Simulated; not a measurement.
# Ba on Cu(110): change of the work function, part 2 of 4

How does Ba on the hollow site change the work function of Cu(110) as the layer fills?

Plane-wave DFT, PBE, built-in PAW.

So far, work function, upper face (eV): step 2 (the clean slab) 4.43.

### Step 3. The covered slab, k-mesh 4×4×1, coverage 0.111 ML

System of this step: Ba/Cu(110). The cell holds 37 atoms: 36 Cu and 1 Ba. Its edges and angles: a = 10.830 Å, b = 7.658 Å, c = 24.603 Å, α = 90.0°, β = 90.0°, γ = 90.0°. Vacuum lies along c.

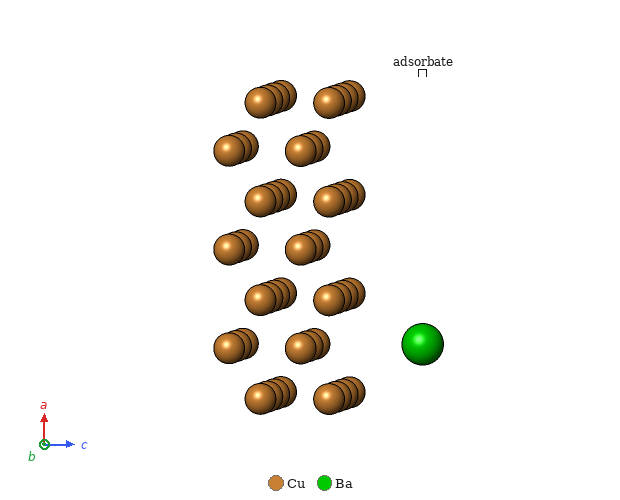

The cell of this step (copper orange, barium green). Some periodic images of atoms are drawn too.

The clean slab as it ended is repeated in the plane and the adsorbate is set on one face; the cell's size fixes the coverage, and the k-mesh shrinks with it to keep the sampling density about even. Adsorbate and upper layers relax, since the dipole depends on the height.

input.yaml reads:

```yaml
crystal:
  lattice:
    - [10.83, 0.0, 0.0]
    - [0.0, 7.6579664403, 0.0]
    - [0.0, 0.0, 24.6034484088]
  atoms:
    - { symbol: Cu, position: [0.1666666667, 0.1666666667, 0.3658023806] }
    - { symbol: Cu, position: [0.0, 0.0, 0.4176783502] }
    - { symbol: Cu, position: [0.1666666667, 0.1666666667, 0.4726449495] }
    - { symbol: Cu, position: [0.0, 0.0, 0.5200507094] }
    - { symbol: Cu, position: [0.1666666667, 0.5, 0.3658023806] }
    - { symbol: Cu, position: [0.0, 0.3333333333, 0.4176783502] }
    - { symbol: Cu, position: [0.1666666667, 0.5, 0.4726449495] }
    - { symbol: Cu, position: [0.0, 0.3333333333, 0.5200507094] }
    - { symbol: Cu, position: [0.1666666667, 0.8333333333, 0.3658023806] }
    - { symbol: Cu, position: [0.0, 0.6666666667, 0.4176783502] }
    - { symbol: Cu, position: [0.1666666667, 0.8333333333, 0.4726449495] }
    - { symbol: Cu, position: [0.0, 0.6666666667, 0.5200507094] }
    - { symbol: Cu, position: [0.5, 0.1666666667, 0.3658023806] }
    - { symbol: Cu, position: [0.3333333333, 0.0, 0.4176783502] }
    - { symbol: Cu, position: [0.5, 0.1666666667, 0.4726449495] }
    - { symbol: Cu, position: [0.3333333333, 0.0, 0.5200507094] }
    - { symbol: Cu, position: [0.5, 0.5, 0.3658023806] }
    - { symbol: Cu, position: [0.3333333333, 0.3333333333, 0.4176783502] }
    - { symbol: Cu, position: [0.5, 0.5, 0.4726449495] }
    - { symbol: Cu, position: [0.3333333333, 0.3333333333, 0.5200507094] }
    - { symbol: Cu, position: [0.5, 0.8333333333, 0.3658023806] }
    - { symbol: Cu, position: [0.3333333333, 0.6666666667, 0.4176783502] }
    - { symbol: Cu, position: [0.5, 0.8333333333, 0.4726449495] }
    - { symbol: Cu, position: [0.3333333333, 0.6666666667, 0.5200507094] }
    - { symbol: Cu, position: [0.8333333333, 0.1666666667, 0.3658023806] }
    - { symbol: Cu, position: [0.6666666667, 0.0, 0.4176783502] }
    - { symbol: Cu, position: [0.8333333333, 0.1666666667, 0.4726449495] }
    - { symbol: Cu, position: [0.6666666667, 0.0, 0.5200507094] }
    - { symbol: Cu, position: [0.8333333333, 0.5, 0.3658023806] }
    - { symbol: Cu, position: [0.6666666667, 0.3333333333, 0.4176783502] }
    - { symbol: Cu, position: [0.8333333333, 0.5, 0.4726449495] }
    - { symbol: Cu, position: [0.6666666667, 0.3333333333, 0.5200507094] }
    - { symbol: Cu, position: [0.8333333333, 0.8333333333, 0.3658023806] }
    - { symbol: Cu, position: [0.6666666667, 0.6666666667, 0.4176783502] }
    - { symbol: Cu, position: [0.8333333333, 0.8333333333, 0.4726449495] }
    - { symbol: Cu, position: [0.6666666667, 0.6666666667, 0.5200507094] }
    - { symbol: Ba, position: [0.1666666667, 0.1666666667, 0.6341976194] }
kpoints:
  mp_grid: { grid: [4, 4, 1] }
hamiltonian:
  xc: pbe
scf:
  occupations: { method: fermi_dirac, width: 0.1 }
  convergence: { dr2_threshold: 1.0e-08 }
efield:
  axis: 3
  dipole_correction: true
  ramp_position: 0.97
  ramp_width: 0.06
relax:
  f_tol: 0.02
  max_steps: 60
  constraints:
    - { sites: [0, 1, 4, 5, 8, 9, 12, 13, 16, 17, 20, 21, 24, 25, 28, 29, 32, 33] }
output:
  write_potential: true
  write_density: true
  volumetric_format: npy
```

Started as:

```sh
> dft run input.yaml --threads 4 --pin off --max-ram 16384MiB --backend cpu --events-out ev --progress --plain --runs-dir out
```

Numbers of over 12 decimals in the logs are rounded to 6 here.

The program printed:

```text
[...]
Crystal: 37 atoms, lattice volume = 2040.506 Å³
Basis set: ecut = 420 eV, 39859 PW (Γ), exchange–correlation on 150×108×360 points (8 copies of the dense FFT grid, shifted against one another)
Bands: 417, of which v1, the nominal top of the filled ones, is band 347 counted from 1 (346 counted from 0)
Symmetry: 4 space group operations
[...]
k-points: 9 of 16
[...]
SCF iter   1: F=—  HF=-244440.218231 eV  |F-HF|=—  |Δ(HF+E_count)|=         —  Δρ=2.92e-3  dr2=1.41e0  ethr=1.77e-3  p=1.052 e·Å  D=9.33e-2 V/Å  ΔV_dip=-2.29 eV  dr2_dipole=2.81e-1  V_vac-E_F(+/−)=2.12/4.41 eV  ⟨swp⟩=11.1  Hψ=19572  notcnv=0  defer=240
[...]
SCF iter  14: F=-244440.152295 eV  HF=-244440.152295 eV  |F-HF|=1.77e-8  |Δ(HF+E_count)|=   1.21e-7  Δρ=5.15e-7  dr2=6.30e-9  ethr=1.44e-12  p=1.056 e·Å  D=9.36e-2 V/Å  ΔV_dip=-2.30 eV  dr2_dipole=1.45e-11  V_vac-E_F(+/−)=2.12/4.43 eV  ⟨swp⟩=8.2  Hψ=25371  notcnv=0
SCF 1 converged in 14 iterations: F = -244440.152295 eV  dr2 = 6.30e-9
[...]
relax step   1: F+E_penalty+E_count = -244440.15229491 eV  Δ(F+E_penalty+E_count) = +0.000e0 eV  max|allowed force component| = 1.515e0 eV/Å  Δτ_max = 0.0000 Å  (14 SCF iters, accepted)
[...]
SCF iter   1: F=—  HF=-244440.448181 eV  |F-HF|=—  |Δ(HF+E_count)|=         —  Δρ=1.14e-3  dr2=7.77e-2  ethr=6.63e-6  p=1.056 e·Å  D=9.36e-2 V/Å  ΔV_dip=-2.30 eV  dr2_dipole=6.30e-3  V_vac-E_F(+/−)=2.14/4.44 eV  ⟨swp⟩=2.6  Hψ=14444  notcnv=0  defer=256
[...]
eigensolver tolerance schedule calibrated: the retry pair's looser diagonalisation under-reported the residual by θ = 0.41 (0.15/decade); ethr = c·dr2/N_el runs at the constant in force after the calibration composes with the one it found (an armed cap, an earlier calibration), c = 4.3e-2
[...]
SCF iter   2: F=—  HF=-244440.445619 eV  |F-HF|=—  |Δ(HF+E_count)|=   2.56e-3  Δρ=1.53e-3  dr2=3.85e-2  ethr=4.80e-6  p=1.056 e·Å  D=9.36e-2 V/Å  ΔV_dip=-2.30 eV  dr2_dipole=4.18e-4  V_vac-E_F(+/−)=2.13/4.44 eV  ⟨swp⟩=2.9  Hψ=6913  notcnv=0  defer=256
[...]
SCF iter  12: F=-244440.440041 eV  HF=-244440.440041 eV  |F-HF|=5.82e-11  |Δ(HF+E_count)|=   9.28e-8  Δρ=5.03e-7  dr2=4.20e-9  ethr=1.00e-12  p=1.063 e·Å  D=9.42e-2 V/Å  ΔV_dip=-2.32 eV  dr2_dipole=7.59e-11  V_vac-E_F(+/−)=2.12/4.44 eV  ⟨swp⟩=8.2  Hψ=24058  notcnv=0
SCF 2 converged in 12 iterations: F = -244440.440041 eV  dr2 = 4.20e-9
relax step   2: F+E_penalty+E_count = -244440.44004144 eV  Δ(F+E_penalty+E_count) = -2.877e-1 eV  max|allowed force component| = 1.288e0 eV/Å  Δτ_max = 0.1960 Å  (12 SCF iters, accepted)
SCF iter   1: F=—  HF=-244440.676970 eV  |F-HF|=—  |Δ(HF+E_count)|=         —  Δρ=1.36e-3  dr2=1.24e-1  ethr=1.14e-4  p=1.063 e·Å  D=9.42e-2 V/Å  ΔV_dip=-2.32 eV  dr2_dipole=1.79e-2  V_vac-E_F(+/−)=2.14/4.45 eV  ⟨swp⟩=7.7  Hψ=11488  notcnv=0  defer=225
[...]
SCF iter  12: F=-244440.664421 eV  HF=-244440.664421 eV  |F-HF|=9.72e-9  |Δ(HF+E_count)|=   1.79e-7  Δρ=5.78e-7  dr2=5.46e-9  ethr=1.44e-12  p=1.025 e·Å  D=9.09e-2 V/Å  ΔV_dip=-2.24 eV  dr2_dipole=8.08e-11  V_vac-E_F(+/−)=2.21/4.45 eV  ⟨swp⟩=8.4  Hψ=25355  notcnv=0
SCF 3 converged in 12 iterations: F = -244440.664421 eV  dr2 = 5.46e-9
relax step   3: F+E_penalty+E_count = -244440.66442090 eV  Δ(F+E_penalty+E_count) = -2.244e-1 eV  max|allowed force component| = 8.218e-1 eV/Å  Δτ_max = 0.1950 Å  (12 SCF iters, accepted)
[...]
relax step   4: F+E_penalty+E_count = -244440.77318389 eV  Δ(F+E_penalty+E_count) = -1.088e-1 eV  max|allowed force component| = 1.661e-1 eV/Å  Δτ_max = 0.1969 Å  (12 SCF iters, accepted)
[...]
relax step   5: F+E_penalty+E_count = -244440.79350102 eV  Δ(F+E_penalty+E_count) = -2.032e-2 eV  max|allowed force component| = 1.592e-1 eV/Å  Δτ_max = 0.1422 Å  (13 SCF iters, accepted)
SCF iter   1: F=—  HF=-244440.813509 eV  |F-HF|=—  |Δ(HF+E_count)|=         —  Δρ=1.37e-3  dr2=2.27e-2  ethr=2.41e-5  p=0.907 e·Å  D=8.05e-2 V/Å  ΔV_dip=-1.98 eV  dr2_dipole=3.76e-4  V_vac-E_F(+/−)=2.47/4.45 eV  ⟨swp⟩=4.4  Hψ=9203  notcnv=0  defer=363
[...]
SCF iter  11: F=-244440.804964 eV  HF=-244440.804963 eV  |F-HF|=1.00e-7  |Δ(HF+E_count)|=   3.16e-7  Δρ=6.54e-7  dr2=8.14e-9  ethr=1.44e-12  p=0.917 e·Å  D=8.13e-2 V/Å  ΔV_dip=-2.00 eV  dr2_dipole=1.84e-10  V_vac-E_F(+/−)=2.45/4.45 eV  ⟨swp⟩=8.1  Hψ=25991  notcnv=0
SCF 6 converged in 11 iterations: F = -244440.804964 eV  dr2 = 8.14e-9
relax step   6: F+E_penalty+E_count = -244440.80496357 eV  Δ(F+E_penalty+E_count) = -1.146e-2 eV  max|allowed force component| = 1.076e-2 eV/Å  Δτ_max = 0.0494 Å  (11 SCF iters, accepted)
NSCF: frozen V_eff on 9 k-points
the band table was solved once a step of the walk had ended and its energy, with any forces and stress, was formed, with the checks that follow a solve (16098 applications of the Hamiltonian). They found nothing against the state; the energy, forces and stress were not computed again (output.eigenvalues in the input reference)
WARN: The output density's exchange-correlation potential varies sharply where the density is thin. Do not read a vacuum level from v_tot or v_xc, or from such a field of the output density. On a cell that repeats whose density bears no net charge and no dipole along the vacuum's axis use v_es (v_loc + v_h of the components); under efield.dipole_correction with no amplitude use v_es + v_field, which holds any externa [...]
SCF converged after 11 iterations
Free energy (F): -244440.804964 eV
[...]
Internal energy: -244440.293892 eV  (E = F + TS)
E sigma→0 (E₀):  -244440.549428 eV
Entropy (-TS):   -0.511071 eV (-13.813 meV/atom)
Fermi energy:    1.049552 eV
Dipole field:    D = 0.081330 V/Å  (p = 0.917122 e·Å, saw-weighted, corrected)
Work function:   Φ+ = 2.4539 eV   Φ− = 4.4549 eV
[...]
--- Forces (eV/Å), atoms counted from 1 ---
  atom   1  Cu     0.00000000     0.00000000     0.41674168
  atom   2  Cu     0.04591625    -0.00760029    -0.42418137
  atom   3  Cu     0.00000000     0.00000000    -0.01076207
  atom   4  Cu    -0.00084463     0.00141312     0.00087421
  atom   5  Cu     0.00000000    -0.00713261     0.48186784
  atom   6  Cu     0.04591625     0.00760029    -0.42418137
  atom   7  Cu     0.00000000     0.00315934     0.00743182
  atom   8  Cu    -0.00084463    -0.00141312     0.00087421
  atom   9  Cu     0.00000000     0.00713261     0.48186784
  atom  10  Cu     0.09501880     0.00000000    -0.27744523
  atom  11  Cu     0.00000000    -0.00315934     0.00743182
  atom  12  Cu    -0.00483676     0.00000000     0.00984208
  atom  13  Cu    -0.01112961     0.00000000     0.38008135
  atom  14  Cu    -0.04591625    -0.00760029    -0.42418137
  atom  15  Cu     0.00776269     0.00000000    -0.00041961
  atom  16  Cu     0.00084463     0.00141312     0.00087421
  atom  17  Cu    -0.01807882     0.00471276     0.38211053
  atom  18  Cu    -0.04591625     0.00760029    -0.42418137
  atom  19  Cu     0.00740129     0.00272026    -0.00211963
  atom  20  Cu     0.00084463    -0.00141312     0.00087421
  atom  21  Cu    -0.01807882    -0.00471276     0.38211053
  atom  22  Cu    -0.09501880     0.00000000    -0.27744523
  atom  23  Cu     0.00740129    -0.00272026    -0.00211963
  atom  24  Cu     0.00483676     0.00000000     0.00984208
  atom  25  Cu     0.01112961     0.00000000     0.38008135
  atom  26  Cu     0.00000000    -0.03413551    -0.47062314
  atom  27  Cu    -0.00776269     0.00000000    -0.00041961
  atom  28  Cu     0.00000000    -0.00158485    -0.00582700
  atom  29  Cu     0.01807882     0.00471276     0.38211053
  atom  30  Cu     0.00000000     0.03413551    -0.47062314
  atom  31  Cu    -0.00740129     0.00272026    -0.00211963
  atom  32  Cu     0.00000000     0.00158485    -0.00582700
  atom  33  Cu     0.01807882    -0.00471276     0.38211053
  atom  34  Cu     0.00000000     0.00000000    -0.48147030
  atom  35  Cu    -0.00740129    -0.00272026    -0.00211963
  atom  36  Cu     0.00000000     0.00000000    -0.00889841
  atom  37  Ba     0.00000000     0.00000000     0.00779337
  max |Σ_I F_I| component: 4.45e-5 eV/Å
--- Band table (eV; the first three rows and the last of 9) ---
  k-point 0: bands = [... 343 lower, 0.2048, 0.2085, 0.9245, 0.9789, 1.0649, 1.0777, 1.1069, 1.1105, ... 66 higher]
  k-point 1: bands = [... 343 lower, 0.3820, 0.4674, 0.4840, 0.6727, 1.2381, 1.3381, 1.4219, 1.6776, ... 66 higher]
  k-point 2: bands = [... 343 lower, 0.9984, 1.0290, 1.0684, 1.1069, 1.1276, 1.3810, 1.4146, 1.4424, ... 66 higher]
  k-point 8: bands = [... 343 lower, 0.9746, 1.0043, 1.1117, 1.1716, 1.1876, 1.1878, 1.2140, 1.2179, ... 66 higher]
--- Relaxed structure (6 steps of the walk, 6 accepted, 0 SCFs on fresh bases) ---
  F+E_penalty+E_count = -244440.80496357 eV   max|allowed force component| = 1.076e-2 eV/Å
  atoms:
    - { symbol: Cu, position: [0.166667, 0.166667, 0.365802] }
    - { symbol: Cu, position: [1.6666659794015235e-11, 1.6666659794015235e-11, 0.4176783502] }
    - { symbol: Cu, position: [0.166667, 0.166667, 0.473936] }
    - { symbol: Cu, position: [-0.00765064, -0.000158828, 0.519832] }
    - { symbol: Cu, position: [0.166667, 0.500000, 0.365802] }
    - { symbol: Cu, position: [1.6666659794015235e-11, 0.333333, 0.4176783502] }
    - { symbol: Cu, position: [0.166667, 0.498656, 0.475405] }
    - { symbol: Cu, position: [-0.00765064, 0.333492, 0.519832] }
    - { symbol: Cu, position: [0.166667, 0.833333, 0.365802] }
    - { symbol: Cu, position: [1.6666659794015235e-11, 0.666667, 0.4176783502] }
    - { symbol: Cu, position: [0.166667, 0.834677, 0.475405] }
    - { symbol: Cu, position: [-0.00229862, 0.666667, 0.521447] }
    - { symbol: Cu, position: [0.500000, 0.166667, 0.365802] }
    - { symbol: Cu, position: [0.333333, 1.6666659794015235e-11, 0.4176783502] }
    - { symbol: Cu, position: [0.502988, 0.166667, 0.471668] }
    - { symbol: Cu, position: [0.340984, -0.000158828, 0.519832] }
    - { symbol: Cu, position: [0.500000, 0.500000, 0.365802] }
    - { symbol: Cu, position: [0.333333, 0.333333, 0.4176783502] }
    - { symbol: Cu, position: [0.501786, 0.501560, 0.472012] }
    - { symbol: Cu, position: [0.340984, 0.333492, 0.519832] }
    - { symbol: Cu, position: [0.500000, 0.833333, 0.365802] }
    - { symbol: Cu, position: [0.333333, 0.666667, 0.4176783502] }
    - { symbol: Cu, position: [0.501786, 0.831774, 0.472012] }
    - { symbol: Cu, position: [0.335632, 0.666667, 0.521447] }
    - { symbol: Cu, position: [0.833333, 0.166667, 0.365802] }
    - { symbol: Cu, position: [0.666667, 1.6666659794015235e-11, 0.4176783502] }
    - { symbol: Cu, position: [0.830345, 0.166667, 0.471668] }
    - { symbol: Cu, position: [0.666667, -0.000603439, 0.520494] }
    - { symbol: Cu, position: [0.833333, 0.500000, 0.365802] }
    - { symbol: Cu, position: [0.666667, 0.333333, 0.4176783502] }
    - { symbol: Cu, position: [0.831548, 0.501560, 0.472012] }
    - { symbol: Cu, position: [0.666667, 0.333937, 0.520494] }
    - { symbol: Cu, position: [0.833333, 0.833333, 0.365802] }
    - { symbol: Cu, position: [0.666667, 0.666667, 0.4176783502] }
    - { symbol: Cu, position: [0.831548, 0.831774, 0.472012] }
    - { symbol: Cu, position: [0.666667, 0.666667, 0.520811] }
    - { symbol: Ba, position: [0.166667, 0.166667, 0.605932] }
```

Elapsed: 27 min, on 4 threads of Intel Xeon Platinum 8488C (Sapphire Rapids), shared host; peak memory 9.7 GiB.

The steps of the relaxation:

| step | energy less that of the first step (eV) | largest force component (eV/Å) |
| --- | --- | --- |
| 1 | 0.0000 | 1.5148 |
| 2 | -0.2877 | 1.2882 |
| 3 | -0.5121 | 0.8218 |
| 4 | -0.6209 | 0.1661 |
| 5 | -0.6412 | 0.1592 |
| 6 | -0.6527 | 0.0108 |

Forces are held to the 4 operations that the run works with; a distortion that breaks them can't arise in this run.

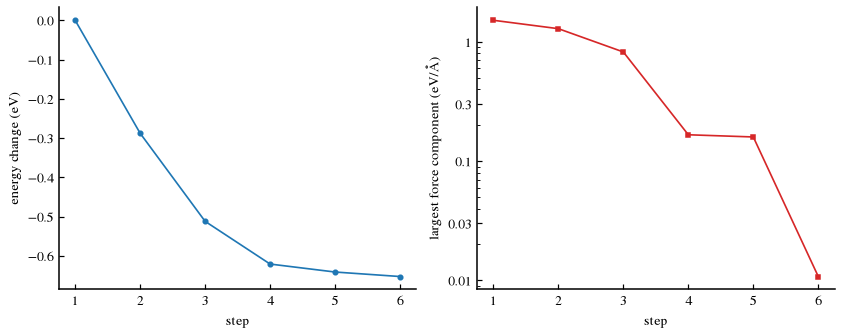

Energy and largest force along the relaxation.

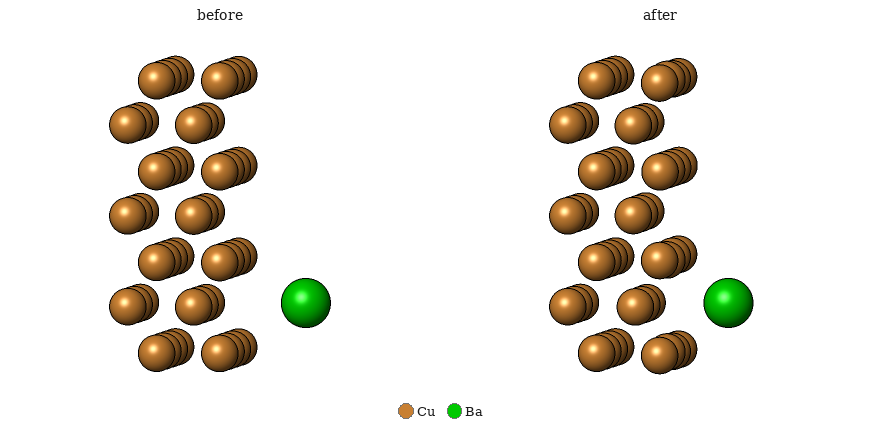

The structure before and after the relaxation, drawn at the same scale.

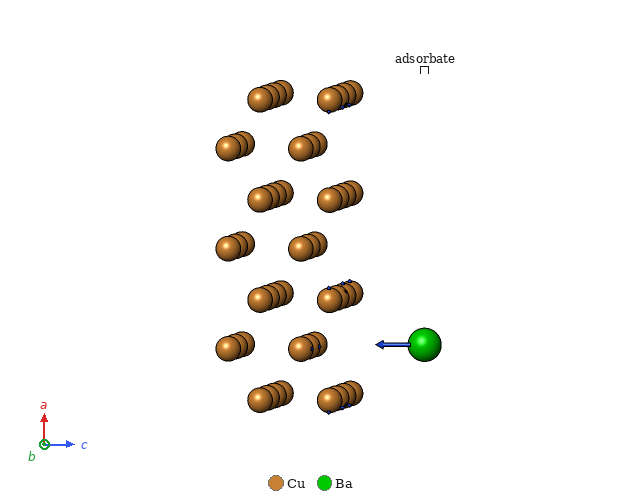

Displacements in the relaxation, exaggerated; the longest in the cell stands for 0.70 Å. Some periodic images of atoms are drawn too.

The atoms that moved most (Å):

| atom | dx | dy | dz | length |
| --- | --- | --- | --- | --- |
| Ba37 | 0.000 | 0.000 | -0.695 | 0.695 |
| Cu16 | 0.083 | -0.001 | -0.005 | 0.083 |
| Cu20 | 0.083 | 0.001 | -0.005 | 0.083 |
| Cu8 | -0.083 | 0.001 | -0.005 | 0.083 |
| Cu4 | -0.083 | -0.001 | -0.005 | 0.083 |
| Cu7 | 0.000 | -0.010 | 0.068 | 0.069 |
| Cu11 | 0.000 | 0.010 | 0.068 | 0.069 |
| Cu12 | -0.025 | 0.000 | 0.034 | 0.042 |

Final coordinates:

```xyz
37
Lattice="10.8300 0.0000 0.0000 0.0000 7.6580 0.0000 0.0000 0.0000 24.6034" Properties=species:S:1:pos:R:3
Cu    1.8050    1.2763    9.0000
Cu    0.0000    0.0000   10.2763
Cu    1.8050    1.2763   11.6605
Cu   -0.0829   -0.0012   12.7897
Cu    1.8050    3.8290    9.0000
Cu    0.0000    2.5527   10.2763
Cu    1.8050    3.8187   11.6966
Cu   -0.0829    2.5539   12.7897
Cu    1.8050    6.3816    9.0000
Cu    0.0000    5.1053   10.2763
Cu    1.8050    6.3919   11.6966
Cu   -0.0249    5.1053   12.8294
Cu    5.4150    1.2763    9.0000
Cu    3.6100    0.0000   10.2763
Cu    5.4474    1.2763   11.6046
Cu    3.6929   -0.0012   12.7897
Cu    5.4150    3.8290    9.0000
Cu    3.6100    2.5527   10.2763
Cu    5.4343    3.8409   11.6131
Cu    3.6929    2.5539   12.7897
Cu    5.4150    6.3816    9.0000
Cu    3.6100    5.1053   10.2763
Cu    5.4343    6.3697   11.6131
Cu    3.6349    5.1053   12.8294
Cu    9.0250    1.2763    9.0000
Cu    7.2200    0.0000   10.2763
Cu    8.9926    1.2763   11.6046
Cu    7.2200   -0.0046   12.8060
Cu    9.0250    3.8290    9.0000
Cu    7.2200    2.5527   10.2763
Cu    9.0057    3.8409   11.6131
Cu    7.2200    2.5573   12.8060
Cu    9.0250    6.3816    9.0000
Cu    7.2200    5.1053   10.2763
Cu    9.0057    6.3697   11.6131
Cu    7.2200    5.1053   12.8137
Ba    1.8050    1.2763   14.9080
```

Numbers from this step:

```
energy at zero smearing        : -244440.5494 eV
work function, upper face      : 2.454 eV
work function, lower face      : 4.455 eV
dipole along the normal        : 0.9171 e·Å
step between the vacuum levels : -2.001 eV
```

Running mean over 1.276 Å of the planar mean; the ramp of the sawtooth is left out. The electron's electrostatic potential energy less the Fermi level by z:

| z (Å) | electron's electrostatic potential energy less the Fermi level (eV) |
| --- | --- |
| 4 | 4.45 |
| 6 | 4.43 |
| 8 | 0.990 |
| 10 | -8.62 |
| 12 | -9.64 |
| 14 | 0.995 |
| 16 | 1.93 |
| 18 | 2.44 |
| 20 | 2.45 |

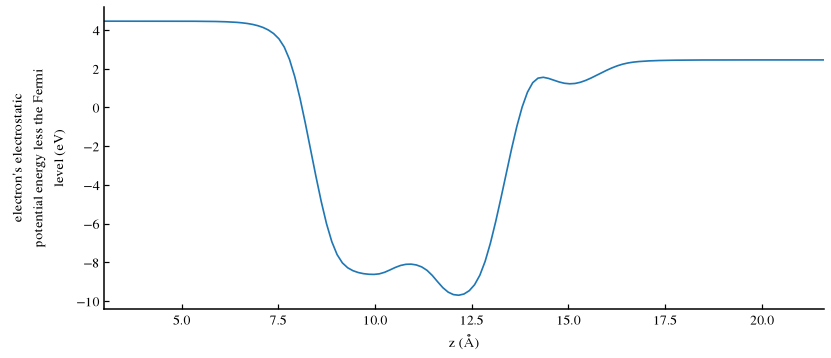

Electron's electrostatic potential energy less the Fermi level against z.

The relaxation took 6 steps and lowered the energy by 0.65 eV; the largest force on the free atoms ends at 0.011 eV/Å.

The covered face has 2.45 eV, -1.98 eV against the clean one; the bare back face has moved by +0.03 eV, a measure of how thin the slab is.

[end of part 2 of 4]

[Logs are printed without paths, hosts, clocks, repeated set-up lines and the standing remarks that a program may print on its own settings, such as how far it seeks lower states.]

[Hosts, paths, dates, database ids (printed as entryN), source tags and the programs' standing remarks are cut or masked in the printed files.]

[Maps of the electrostatic potential energy from the program leave out the sawtooth potential of an applied field or a dipole correction, so their vacuum need not be flat; planar profiles and work functions include it.]
